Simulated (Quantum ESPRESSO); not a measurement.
# Band gap under strain: 1T-SbSI monolayer

Runs of 1T-SbSI monolayer, by PBE in Quantum ESPRESSO; each point is a run of its own. Spin–orbit coupling is left out.

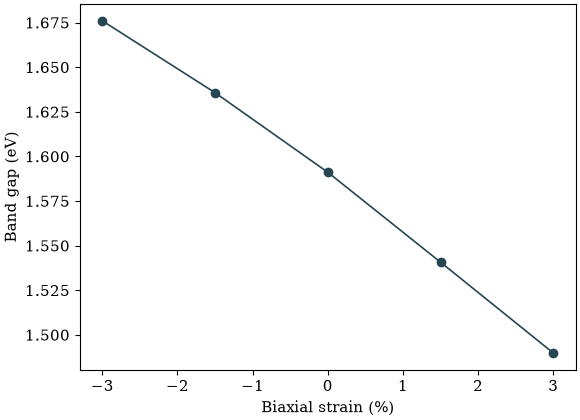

The gap is 1.59 eV in the starting cell, from which the strain counts, 1.68 eV at −3 % and 1.49 eV at +3 %. The gaps are taken between the mesh's k-points, so a finer mesh can make them a little smaller.

```
Biaxial strain (%)  Band gap (eV)
                −3           1.68
              −1.5           1.64
                 0           1.59
               1.5           1.54
                 3           1.49
```

Unless a measurement is named, the values are calculated.

Measured cost: 9.6 min on 4 MPI ranks of Arm Neoverse V2, shared host (Quantum ESPRESSO, whole script of 5 runs, PBE, SbSI, k-mesh 12×12×1, cutoff 60 Ry).

[This study's Quantum ESPRESSO runs used version 7.5.]
